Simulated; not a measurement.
# Hg: geometry relaxation (part 1 of 2)

System: Hg (Fd-3m, 2 atoms in the cell).
Method: DFT, PBE, PAW with the program's earlier generated frozen-core files (soft_1), scalar-relativistic, PAW set soft_1, no spin polarisation.

The structure was built on a prototype by a generator; it need not be a known phase. It belongs to a series of runs on one base structure; here: cell and atoms relaxed from a first guess.

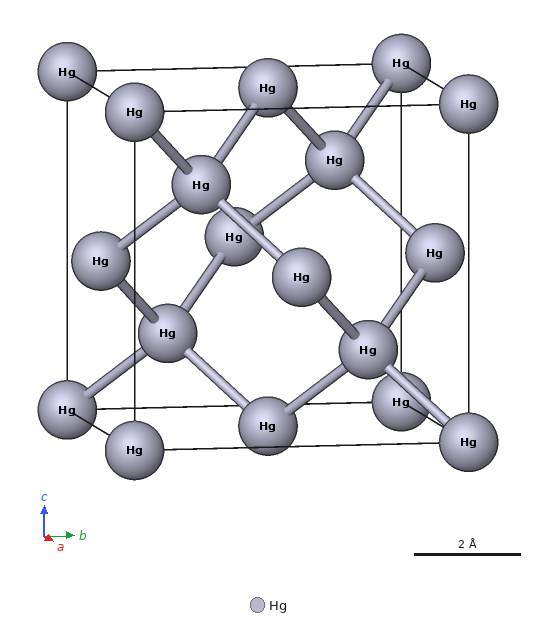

*The input geometry (ball-and-stick view of the cell 4 times as large as that of the calculation, set on its symmetry axes, seen slightly off an axis).*

Near neighbours in the crystal (not all of them lie inside the picture): Hg has 4 Hg at 2.79 Å.

Input file
```yaml
crystal:
  lattice:
    - [0.0, 3.2195088072, 3.2195088072]
    - [3.2195088072, 0.0, 3.2195088072]
    - [3.2195088072, 3.2195088072, 0.0]
  atoms:
    - { symbol: Hg, position: [0.0, 0.0, 0.0] }
    - { symbol: Hg, position: [0.25, 0.25, 0.25] }
kpoints:
  mp_grid: { grid: [10, 10, 10] }
scf:
  occupations: { method: fermi_dirac, width: 0.03 }
hamiltonian:
  xc: pbe
  pseudopotentials: { kind: paw, paw: { folder: soft_1 } }
output:
  forces: true
  stress: true
relax:
  f_tol: 0.005
  max_steps: 80
  cell: {}
```

Run on 1 thread of Arm Neoverse V1, 24 GiB of memory available, shared host.

Launched with:
```bash
dft run input.yaml --threads 1 --pin off --max-ram 2048MiB --backend cpu --events-out ev --progress --plain --runs-dir out
```

The program's output
```
Engine: dft, aarch64-unknown-linux-gnu
Pseudopotentials: kind: paw
Pseudopotential: Hg, paw, valence charge 20, recommended cutoff 420 eV (normal), [file]
Functional definition: PBE
  parameter kappa = 0.804
  parameter beta = 0.06672455060314922
  exchange = pbe_x(kappa = kappa, mu = beta*pi^2/3)
  correlation = pbe_c(beta = beta)
Crystal: 2 atoms, lattice volume = 66.742 Å³
Basis set: ecut = 420 eV, 1291 PW (Γ), exchange–correlation on 64×64×64 points (8 copies of the dense FFT grid, shifted against one another)
Bands: 24, of which v1, the nominal top of the filled ones, is band 20 counted from 1 (19 counted from 0)
Symmetry: 48 space group operations
Space group: Fd-3m (ITA 227), of the structure as read, at distance tolerance 4.1e-5 Å
k-points: 47 of 1000
Non-local potential: Hg, projectors of the file, l = 0: 3, l = 1: 2, l = 2: 2, l = 3: 1
PAW form: soft (Blöchl's): semilocal exchange-correlation on the pseudo side does not see the compensation charge
PAW one-centre angular grid: Hg, 590 points (default); XC on 64 Gauss nodes
Initial density: superposition of atomic densities (chi_scale 0.1, normalization cell)
Initial wavefunctions: pseudopotential atomic-orbital guess
Functional: x = pbe(κ = 0.804, μ = 0.2195149727645171), c = pbe(β = 0.06672455060314922)
SCF iter   1: F=—  HF=-27630.806226 eV  |F-HF|=—  |Δ(HF+E_count)|=         —  Δρ=1.79e-2  dr2=2.97e-1  ethr=3.10e-3  ⟨swp⟩=5.8  Hψ=4480  notcnv=0
preconditioner: auto → LDOS  [insulator: Δε(μ)=0.130 eV  Ē_g=10.341 eV  σ=0.030 eV  W_gap=0.56  n_scr=14 (ndim 8)  ℏωp=22.3 eV  f_vac=0.255  D(μ)=1.91/eV (n_scr^D=14)  ε∞_Penn≈5.6  β→1.0]
SCF iter   2: F=—  HF=-27630.754907 eV  |F-HF|=—  |Δ(HF+E_count)|=   5.13e-2  Δρ=1.62e-2  dr2=1.40e-1  ethr=7.43e-4  ⟨swp⟩=2.3  Hψ=2261  notcnv=0  defer=7
SCF iter   3: F=—  HF=-27630.726926 eV  |F-HF|=—  |Δ(HF+E_count)|=   2.80e-2  Δρ=3.25e-3  dr2=9.25e-3  ethr=3.50e-4  ⟨swp⟩=2.2  Hψ=2140  notcnv=0  defer=7
SCF iter   4: F=—  HF=-27630.725460 eV  |F-HF|=—  |Δ(HF+E_count)|=   1.47e-3  Δρ=5.84e-4  dr2=4.45e-4  ethr=2.31e-5  ⟨swp⟩=2.0  Hψ=2163  notcnv=0  defer=7
SCF iter   5: F=—  HF=-27630.725761 eV  |F-HF|=—  |Δ(HF+E_count)|=   3.01e-4  Δρ=1.16e-4  dr2=1.34e-5  ethr=1.11e-6  ⟨swp⟩=2.0  Hψ=1870  notcnv=0  defer=7
SCF iter   6: F=—  HF=-27630.725781 eV  |F-HF|=—  |Δ(HF+E_count)|=   2.04e-5  Δρ=1.68e-5  dr2=1.44e-7  ethr=3.34e-8  ⟨swp⟩=2.0  Hψ=1681  notcnv=0  defer=7
SCF iter   7: F=-27630.725782 eV  HF=-27630.725782 eV  |F-HF|=1.13e-8  |Δ(HF+E_count)|=   4.30e-7  Δρ=2.84e-6  dr2=4.20e-9  ethr=2.50e-10  ⟨swp⟩=4.9  Hψ=3815  notcnv=0
SCF 1 converged in 7 iterations: F = -27630.725782 eV  dr2 = 4.20e-9
  greatest PAW one-centre occupation: 1.000 electrons in one spin orbital (limit 2), on the Hg atom at site 1 (counted from 0), in its partial waves of l = 0
relax step   1: F+E_penalty+E_count = -27630.72578161 eV  Δ(F+E_penalty+E_count) = +0.000e0 eV  max|allowed force component| = 3.238e-17 eV/Å  Δτ_max = 0.0000 Å  P = +4.837 GPa  Ω = 66.742 Å³  (7 SCF iters, dr2 threshold 1.00e-7 eV, accepted)
Crystal: 2 atoms, lattice volume = 76.987 Å³
Basis set: ecut = 420 eV, 1459 PW (Γ), exchange–correlation on 64×64×64 points (8 copies of the dense FFT grid, shifted against one another)
Initial density: handed on by an earlier stage of this run
Initial wavefunctions: those handed on with the density
iter 1 solved again at ethr=6.93e-5 eV; its pass at ethr=3.10e-3 eV (dr2=2.77e-2 eV) is discarded
SCF iter   1: F=—  HF=-27630.916418 eV  |F-HF|=—  |Δ(HF+E_count)|=         —  Δρ=4.86e-3  dr2=3.16e-2  ethr=6.93e-5  ⟨swp⟩=1.7  Hψ=5882  notcnv=0
preconditioner: auto → none  [insulator: Δε(μ)=0.104 eV  Ē_g=10.158 eV  σ=0.030 eV  W_gap=0.66  n_scr=14 (ndim 8)  ℏωp=20.7 eV  f_vac=0.275  D(μ)=0.63/eV (n_scr^D=0)  ε∞_Penn≈5.2]
SCF iter   2: F=—  HF=-27630.908041 eV  |F-HF|=—  |Δ(HF+E_count)|=   8.38e-3  Δρ=2.16e-3  dr2=2.04e-3  ethr=6.93e-5  ⟨swp⟩=2.0  Hψ=1880  notcnv=0
SCF iter   3: F=—  HF=-27630.907652 eV  |F-HF|=—  |Δ(HF+E_count)|=   3.89e-4  Δρ=7.19e-4  dr2=4.00e-4  ethr=5.10e-6  ⟨swp⟩=2.0  Hψ=1939  notcnv=0
SCF iter   4: F=—  HF=-27630.907701 eV  |F-HF|=—  |Δ(HF+E_count)|=   4.89e-5  Δρ=3.13e-4  dr2=7.65e-5  ethr=1.00e-6  ⟨swp⟩=1.3  Hψ=1143  notcnv=0
SCF iter   5: F=—  HF=-27630.907704 eV  |F-HF|=—  |Δ(HF+E_count)|=   3.07e-6  Δρ=7.19e-5  dr2=3.39e-6  ethr=1.91e-7  ⟨swp⟩=2.9  Hψ=1690  notcnv=0
SCF iter   6: F=-27630.907704 eV  HF=-27630.907704 eV  |F-HF|=2.32e-9  |Δ(HF+E_count)|=   6.75e-7  Δρ=7.49e-6  dr2=4.54e-8  ethr=5.00e-10  ⟨swp⟩=3.0  Hψ=4272  notcnv=0
SCF 2 converged in 6 iterations: F = -27630.907704 eV  dr2 = 4.54e-8
relax step   2: F+E_penalty+E_count = -27630.90770430 eV  Δ(F+E_penalty+E_count) = -1.819e-1 eV  max|allowed force component| = 2.961e-16 eV/Å  Δτ_max = 0.0000 Å  P = +1.684 GPa  Ω = 76.987 Å³  energy of the carried Pulay correction = -2.358e-3 eV  (6 SCF iters, dr2 threshold 2.00e-7 eV, accepted)
Crystal: 2 atoms, lattice volume = 83.846 Å³
Basis set: ecut = 420 eV, 1639 PW (Γ), exchange–correlation on 64×64×64 points (8 copies of the dense FFT grid, shifted against one another)
iter 1 solved again at ethr=1.47e-5 eV; its pass at ethr=3.10e-3 eV (dr2=5.88e-3 eV) is discarded
SCF iter   1: F=—  HF=-27630.951535 eV  |F-HF|=—  |Δ(HF+E_count)|=         —  Δρ=2.25e-3  dr2=7.02e-3  ethr=1.47e-5  ⟨swp⟩=1.9  Hψ=5901  notcnv=0
preconditioner: auto → none  [insulator: Δε(μ)=0.085 eV  Ē_g=9.806 eV  σ=0.030 eV  W_gap=0.55  n_scr=14 (ndim 8)  ℏωp=19.9 eV  f_vac=0.303  D(μ)=0.87/eV (n_scr^D=0)  ε∞_Penn≈5.1]
SCF iter   2: F=—  HF=-27630.949650 eV  |F-HF|=—  |Δ(HF+E_count)|=   1.89e-3  Δρ=9.76e-4  dr2=4.17e-4  ethr=1.47e-5  ⟨swp⟩=2.0  Hψ=1880  notcnv=0
SCF iter   3: F=—  HF=-27630.949541 eV  |F-HF|=—  |Δ(HF+E_count)|=   1.09e-4  Δρ=3.18e-4  dr2=7.63e-5  ethr=1.04e-6  ⟨swp⟩=2.0  Hψ=1921  notcnv=0
SCF iter   4: F=—  HF=-27630.949535 eV  |F-HF|=—  |Δ(HF+E_count)|=   5.48e-6  Δρ=1.34e-4  dr2=1.32e-5  ethr=1.91e-7  ⟨swp⟩=1.1  Hψ=1131  notcnv=0
SCF iter   5: F=—  HF=-27630.949537 eV  |F-HF|=—  |Δ(HF+E_count)|=   1.04e-6  Δρ=2.95e-5  dr2=5.24e-7  ethr=3.31e-8  ⟨swp⟩=3.0  Hψ=1689  notcnv=0
SCF iter   6: F=-27630.949537 eV  HF=-27630.949537 eV  |F-HF|=5.38e-10  |Δ(HF+E_count)|=   5.69e-8  Δρ=3.04e-6  dr2=6.64e-9  ethr=5.00e-10  ⟨swp⟩=4.0  Hψ=3501  notcnv=0
SCF 3 converged in 6 iterations: F = -27630.949537 eV  dr2 = 6.64e-9
relax step   3: F+E_penalty+E_count = -27630.94953658 eV  Δ(F+E_penalty+E_count) = -4.183e-2 eV  max|allowed force component| = 2.452e-16 eV/Å  Δτ_max = 0.0000 Å  P = +0.552 GPa  Ω = 83.846 Å³  energy of the carried Pulay correction = -3.664e-3 eV  (6 SCF iters, dr2 threshold 2.00e-7 eV, accepted)
Crystal: 2 atoms, lattice volume = 87.653 Å³
Basis set: ecut = 420 eV, 1687 PW (Γ), exchange–correlation on 64×64×64 points (8 copies of the dense FFT grid, shifted against one another)
iter 1 solved again at ethr=4.81e-6 eV; its pass at ethr=3.10e-3 eV (dr2=1.92e-3 eV) is discarded
SCF iter   1: F=—  HF=-27630.958102 eV  |F-HF|=—  |Δ(HF+E_count)|=         —  Δρ=1.21e-3  dr2=2.24e-3  ethr=4.81e-6  ⟨swp⟩=1.0  Hψ=5647  notcnv=0
preconditioner: auto → LDOS  [metal: Δε(μ)=0.022 eV  Ē_g=9.637 eV  σ=0.030 eV  W_gap=0.18  n_scr=14 (ndim 8)  ℏωp=19.4 eV  f_vac=0.330  D(μ)=1.33/eV (n_scr^D=8)  β→1.0]
SCF iter   2: F=—  HF=-27630.957691 eV  |F-HF|=—  |Δ(HF+E_count)|=   4.10e-4  Δρ=1.08e-3  dr2=8.02e-4  ethr=4.81e-6  ⟨swp⟩=2.0  Hψ=1691  notcnv=0
SCF iter   3: F=—  HF=-27630.957552 eV  |F-HF|=—  |Δ(HF+E_count)|=   1.40e-4  Δρ=3.48e-4  dr2=1.55e-4  ethr=2.01e-6  ⟨swp⟩=2.0  Hψ=1973  notcnv=0
SCF iter   4: F=—  HF=-27630.957513 eV  |F-HF|=—  |Δ(HF+E_count)|=   3.85e-5  Δρ=7.28e-5  dr2=1.20e-5  ethr=3.87e-7  ⟨swp⟩=2.0  Hψ=1652  notcnv=0
SCF iter   5: F=—  HF=-27630.957514 eV  |F-HF|=—  |Δ(HF+E_count)|=   6.26e-7  Δρ=1.50e-5  dr2=3.59e-7  ethr=3.00e-8  ⟨swp⟩=2.0  Hψ=1687  notcnv=0
SCF iter   6: F=-27630.957514 eV  HF=-27630.957514 eV  |F-HF|=2.76e-9  |Δ(HF+E_count)|=   1.91e-7  Δρ=1.74e-6  dr2=3.98e-9  ethr=5.00e-10  ⟨swp⟩=4.1  Hψ=3745  notcnv=0
SCF 4 converged in 6 iterations: F = -27630.957514 eV  dr2 = 3.98e-9
relax step   4: F+E_penalty+E_count = -27630.95751413 eV  Δ(F+E_penalty+E_count) = -7.978e-3 eV  max|allowed force component| = 3.099e-16 eV/Å  Δτ_max = 0.0000 Å  P = +0.243 GPa  Ω = 87.653 Å³  energy of the carried Pulay correction = -4.314e-3 eV  (6 SCF iters, dr2 threshold 2.00e-7 eV, accepted)
Crystal: 2 atoms, lattice volume = 91.605 Å³
Basis set: ecut = 420 eV, 1807 PW (Γ), exchange–correlation on 64×64×64 points (8 copies of the dense FFT grid, shifted against one another)
iter 1 solved again at ethr=5.54e-6 eV; its pass at ethr=3.10e-3 eV (dr2=2.21e-3 eV) is discarded
SCF iter   1: F=—  HF=-27630.962964 eV  |F-HF|=—  |Δ(HF+E_count)|=         —  Δρ=1.24e-3  dr2=2.53e-3  ethr=5.54e-6  ⟨swp⟩=1.0  Hψ=5651  notcnv=0
preconditioner: auto → none  [metal: Δε(μ)=0.021 eV  Ē_g=9.499 eV  σ=0.030 eV  W_gap=0.17  n_scr=14 (ndim 8)  ℏωp=19.0 eV  f_vac=0.345  D(μ)=1.07/eV (n_scr^D=0)]
SCF iter   2: F=—  HF=-27630.962353 eV  |F-HF|=—  |Δ(HF+E_count)|=   6.11e-4  Δρ=5.82e-4  dr2=1.73e-4  ethr=5.54e-6  ⟨swp⟩=2.0  Hψ=1691  notcnv=0
SCF iter   3: F=—  HF=-27630.962319 eV  |F-HF|=—  |Δ(HF+E_count)|=   3.47e-5  Δρ=1.88e-4  dr2=3.78e-5  ethr=4.33e-7  ⟨swp⟩=2.0  Hψ=1907  notcnv=0
SCF iter   4: F=—  HF=-27630.962304 eV  |F-HF|=—  |Δ(HF+E_count)|=   1.49e-5  Δρ=2.62e-5  dr2=3.08e-7  ethr=9.46e-8  ⟨swp⟩=2.0  Hψ=1661  notcnv=0
SCF iter   5: F=-27630.962304 eV  HF=-27630.962304 eV  |F-HF|=4.07e-10  |Δ(HF+E_count)|=   4.34e-7  Δρ=2.34e-6  dr2=3.95e-9  ethr=3.68e-10  ⟨swp⟩=4.0  Hψ=3757  notcnv=0
SCF 5 converged in 5 iterations: F = -27630.962304 eV  dr2 = 3.95e-9
relax step   5: F+E_penalty+E_count = -27630.96230422 eV  Δ(F+E_penalty+E_count) = -4.790e-3 eV  max|allowed force component| = 2.082e-16 eV/Å  Δτ_max = 0.0000 Å  P = +0.067 GPa  Ω = 91.605 Å³  energy of the carried Pulay correction = -4.942e-3 eV  (5 SCF iters, dr2 threshold 1.47e-7 eV, accepted)
Crystal: 2 atoms, lattice volume = 93.311 Å³
Basis set: ecut = 420 eV, 1837 PW (Γ), exchange–correlation on 64×64×64 points (8 copies of the dense FFT grid, shifted against one another)
iter 1 solved again at ethr=9.04e-7 eV; its pass at ethr=3.10e-3 eV (dr2=3.62e-4 eV) is discarded
SCF iter   1: F=—  HF=-27630.962336 eV  |F-HF|=—  |Δ(HF+E_count)|=         —  Δρ=5.06e-4  dr2=4.19e-4  ethr=9.04e-7  ⟨swp⟩=2.0  Hψ=5679  notcnv=0
preconditioner: auto → none  [metal: Δε(μ)=0.035 eV  Ē_g=9.424 eV  σ=0.030 eV  W_gap=0.28  n_scr=14 (ndim 8)  ℏωp=18.8 eV  f_vac=0.357  D(μ)=1.03/eV (n_scr^D=0)]
SCF iter   2: F=—  HF=-27630.962237 eV  |F-HF|=—  |Δ(HF+E_count)|=   9.98e-5  Δρ=2.43e-4  dr2=2.94e-5  ethr=9.04e-7  ⟨swp⟩=2.0  Hψ=1691  notcnv=0
SCF iter   3: F=—  HF=-27630.962219 eV  |F-HF|=—  |Δ(HF+E_count)|=   1.73e-5  Δρ=7.69e-5  dr2=6.58e-6  ethr=7.34e-8  ⟨swp⟩=2.0  Hψ=1918  notcnv=0
SCF iter   4: F=—  HF=-27630.962225 eV  |F-HF|=—  |Δ(HF+E_count)|=   6.05e-6  Δρ=1.06e-5  dr2=4.79e-8  ethr=1.65e-8  ⟨swp⟩=2.0  Hψ=1684  notcnv=0
SCF iter   5: F=-27630.962225 eV  HF=-27630.962225 eV  |F-HF|=4.62e-10  |Δ(HF+E_count)|=   8.15e-8  Δρ=6.83e-7  dr2=2.35e-10  ethr=2.80e-11  ⟨swp⟩=4.1  Hψ=3765  notcnv=0
SCF 6 converged in 5 iterations: F = -27630.962225 eV  dr2 = 2.35e-10
relax step   6: F+E_penalty+E_count = -27630.96222541 eV  Δ(F+E_penalty+E_count) = +7.881e-5 eV  max|allowed force component| = 2.452e-16 eV/Å  Δτ_max = 0.0000 Å  P = -0.017 GPa  Ω = 93.311 Å³  energy of the carried Pulay correction = -5.198e-3 eV  (5 SCF iters, dr2 threshold 1.12e-8 eV, accepted)
Basis set: ecut = 420 eV, 1837 PW (Γ), exchange–correlation on 72×72×72 points (8 copies of the dense FFT grid, shifted against one another)
Initial wavefunctions: pseudopotential atomic-orbital guess (no wavefunctions were taken with the density)
iter 1 solved again at ethr=1.23e-6 eV; its pass at ethr=3.10e-3 eV (dr2=4.93e-4 eV) is discarded
SCF iter   1: F=—  HF=-27630.930277 eV  |F-HF|=—  |Δ(HF+E_count)|=         —  Δρ=1.92e-3  dr2=5.01e-4  ethr=1.23e-6  ⟨swp⟩=3.0  Hψ=7361  notcnv=0
preconditioner: auto → none  [metal: Δε(μ)=0.017 eV  Ē_g=9.353 eV  σ=0.030 eV  W_gap=0.14  n_scr=14 (ndim 8)  ℏωp=18.8 eV  f_vac=0.355  D(μ)=1.10/eV (n_scr^D=0)]
SCF iter   2: F=—  HF=-27630.954874 eV  |F-HF|=—  |Δ(HF+E_count)|=   2.46e-2  Δρ=9.64e-4  dr2=1.10e-4  ethr=1.23e-6  ⟨swp⟩=2.9  Hψ=2003  notcnv=0
SCF iter   3: F=—  HF=-27630.964724 eV  |F-HF|=—  |Δ(HF+E_count)|=   9.85e-3  Δρ=6.01e-4  dr2=4.32e-5  ethr=2.76e-7  ⟨swp⟩=2.2  Hψ=1883  notcnv=0
SCF iter   4: F=—  HF=-27630.973294 eV  |F-HF|=—  |Δ(HF+E_count)|=   8.57e-3  Δρ=2.53e-4  dr2=1.76e-5  ethr=1.08e-7  ⟨swp⟩=2.1  Hψ=1878  notcnv=0
SCF iter   5: F=—  HF=-27630.975493 eV  |F-HF|=—  |Δ(HF+E_count)|=   2.20e-3  Δρ=7.21e-6  dr2=3.31e-8  ethr=4.41e-8  ⟨swp⟩=2.0  Hψ=1858  notcnv=0
SCF iter   6: F=—  HF=-27630.975493 eV  |F-HF|=—  |Δ(HF+E_count)|=   3.86e-8  Δρ=1.59e-6  dr2=4.43e-9  ethr=8.28e-11  ⟨swp⟩=2.1  Hψ=1695  notcnv=0
SCF iter   7: F=—  HF=-27630.975493 eV  |F-HF|=—  |Δ(HF+E_count)|=   2.01e-8  Δρ=1.64e-7  dr2=2.28e-11  ethr=1.11e-11  ⟨swp⟩=2.0  Hψ=1697  notcnv=0
SCF iter   8: F=-27630.975493 eV  HF=-27630.975493 eV  |F-HF|=3.64e-12  |Δ(HF+E_count)|=  2.91e-11  Δρ=5.53e-8  dr2=6.51e-12  ethr=1.00e-12  ⟨swp⟩=5.3  Hψ=4236  notcnv=0
SCF 7 converged in 8 iterations: F = -27630.975493 eV  dr2 = 6.51e-12
relax step   7: F+E_penalty+E_count = -27630.97549264 eV  Δ(F+E_penalty+E_count) = -1.327e-2 eV  max|allowed force component| = 2.128e-16 eV/Å  Δτ_max = 0.0000 Å  P = +0.345 GPa  Ω = 93.311 Å³  stress off target by 3.45e-1 GPa  SCF on the basis re-selected at this cell (its energy is not comparable with the rows above)  (8 SCF iters)
basis re-selected at this cell: Δ(F+E_penalty+E_count) = -1.327e-2 eV, ΔP = +0.362 GPa vs the last step (what re-selecting the basis moved, of the pressure what is left beyond the Pulay correction that the steps carried, after the strain that the cell walked since its last selection, with what the two solves' SCF thresholds leave and, on support functions, any second-order correction that the steps lacked; it is no measure of the basis error at this ecutwfc). The dense FFT grid was sized anew with the basis: this SCF ran on 36×36×36 points, the steps before it on 32×32×32, so part of this shift can come from that change (see relax.cell in the input reference). This SCF's stress stands 3.45e-1 GPa from its target on what of the cell is left free (relax.cell.stress_tol is 5.00e-2 GPa) and its largest allowed force component is 2.13e-16 eV/Å (relax.f_tol is 5.00e-3 eV/Å): not within both, so this SCF does not close the relaxation
Crystal: 2 atoms, lattice volume = 100.637 Å³
Basis set: ecut = 420 eV, 1989 PW (Γ), exchange–correlation on 72×72×72 points (8 copies of the dense FFT grid, shifted against one another)
iter 1 solved again at ethr=8.13e-6 eV; its pass at ethr=3.10e-3 eV (dr2=3.25e-3 eV) is discarded
SCF iter   1: F=—  HF=-27630.985951 eV  |F-HF|=—  |Δ(HF+E_count)|=         —  Δρ=1.67e-3  dr2=4.43e-3  ethr=8.13e-6  ⟨swp⟩=2.4  Hψ=6338  notcnv=0
eigensolver tolerance schedule calibrated: the retry pair's looser diagonalisation under-reported the residual by θ = 0.27 (0.10/decade); ethr = c·dr2/N_el runs at the constant in force after the calibration composes with the one it found (an armed cap, an earlier calibration), c = 9.4e-2
preconditioner: auto → none  [insulator: Δε(μ)=0.079 eV  Ē_g=9.252 eV  σ=0.030 eV  W_gap=0.53  n_scr=14 (ndim 8)  ℏωp=18.1 eV  f_vac=0.367  D(μ)=0.57/eV (n_scr^D=0)  ε∞_Penn≈4.8]
SCF iter   2: F=—  HF=-27630.984916 eV  |F-HF|=—  |Δ(HF+E_count)|=   1.03e-3  Δρ=7.53e-4  dr2=3.00e-4  ethr=8.13e-6  ⟨swp⟩=2.0  Hψ=1761  notcnv=0
SCF iter   3: F=—  HF=-27630.984860 eV  |F-HF|=—  |Δ(HF+E_count)|=   5.55e-5  Δρ=2.69e-4  dr2=5.65e-5  ethr=7.08e-7  ⟨swp⟩=2.0  Hψ=1942  notcnv=0
SCF iter   4: F=—  HF=-27630.984877 eV  |F-HF|=—  |Δ(HF+E_count)|=   1.68e-5  Δρ=1.10e-4  dr2=9.75e-6  ethr=1.33e-7  ⟨swp⟩=2.0  Hψ=1228  notcnv=0
SCF iter   5: F=—  HF=-27630.984879 eV  |F-HF|=—  |Δ(HF+E_count)|=   2.41e-6  Δρ=2.35e-5  dr2=3.71e-7  ethr=2.30e-8  ⟨swp⟩=3.0  Hψ=1705  notcnv=0
SCF iter   6: F=-27630.984879 eV  HF=-27630.984879 eV  |F-HF|=5.89e-10  |Δ(HF+E_count)|=   1.09e-7  Δρ=2.30e-6  dr2=4.17e-9  ethr=4.72e-10  ⟨swp⟩=4.1  Hψ=3342  notcnv=0
SCF 8 converged in 6 iterations: F = -27630.984879 eV  dr2 = 4.17e-9
relax step   8: F+E_penalty+E_count = -27630.98487929 eV  Δ(F+E_penalty+E_count) = -9.387e-3 eV  max|allowed force component| = 1.295e-16 eV/Å  Δτ_max = 0.0000 Å  P = +0.190 GPa  Ω = 100.637 Å³  energy of the carried Pulay correction = -1.176e-3 eV  (6 SCF iters, dr2 threshold 2.00e-7 eV, accepted)
Crystal: 2 atoms, lattice volume = 111.355 Å³
Basis set: ecut = 420 eV, 2109 PW (Γ), exchange–correlation on 72×72×72 points (8 copies of the dense FFT grid, shifted against one another)
iter 1 solved again at ethr=8.44e-6 eV; its pass at ethr=3.10e-3 eV (dr2=3.38e-3 eV) is discarded
```

The run behind this (2 atoms in its input) took 49 s (wall time) on one thread of Arm Neoverse V1. The machine was shared, so the time is rough. The program was a development build.
